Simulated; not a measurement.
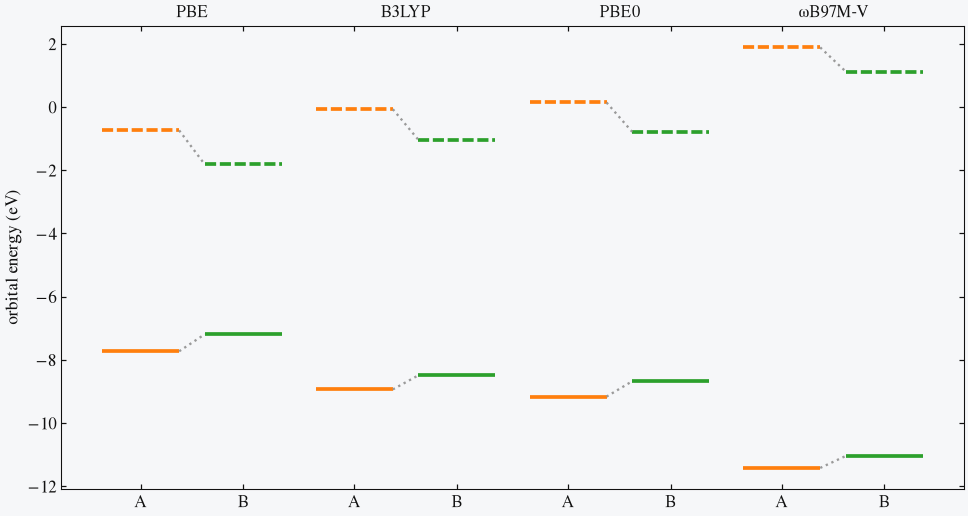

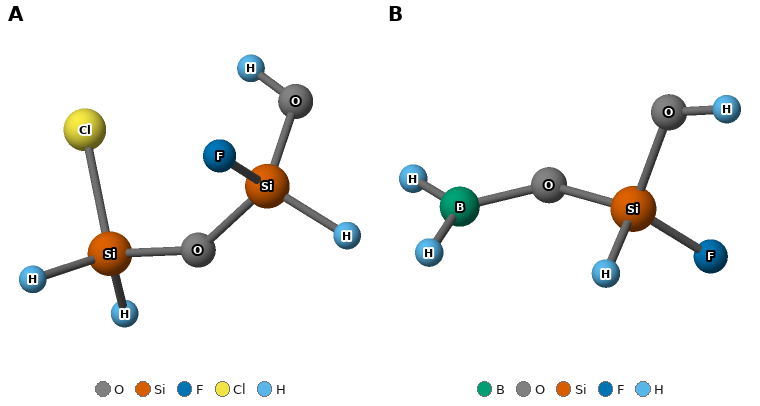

One change: A, Si₂H₄O₂ClF (SMILES O[Si@@H](F)O[SiH2]Cl), becomes B, BSiH₄O₂F (SMILES BO[Si@H](O)F). SiH₂Cl (bound through Si) on O is replaced by BH₂. HOMO (solid) and LUMO (dashed) computed in def2-TZVPP at PBE0-D4/def2-TZVP geometries, both minima by their frequencies, gas phase. Empty levels above zero depend strongly on the basis.

What does the change do to HOMO and LUMO?

Answer. PBE: the HOMO rises by 0.54 eV, the LUMO falls by 1.08 eV, and the separation goes from 6.99 to 5.37 eV. B3LYP: the HOMO rises by 0.45 eV, the LUMO falls by 0.97 eV, and the separation goes from 8.87 to 7.45 eV. PBE0: the HOMO rises by 0.49 eV, the LUMO falls by 0.93 eV, and the separation goes from 9.31 to 7.89 eV. ωB97M-V: the HOMO rises by 0.38 eV, the LUMO falls by 0.77 eV, and the separation goes from 13.31 to 12.16 eV.

Do the functionals agree on the effect?

Answer. They agree on the direction for both levels; the HOMO shift lies between 0.38 and 0.54 eV and the LUMO shift between −1.08 and −0.77 eV, while the separations themselves differ by up to 6.8 eV between functionals.

Caveats: one conformer of each flexible molecule.
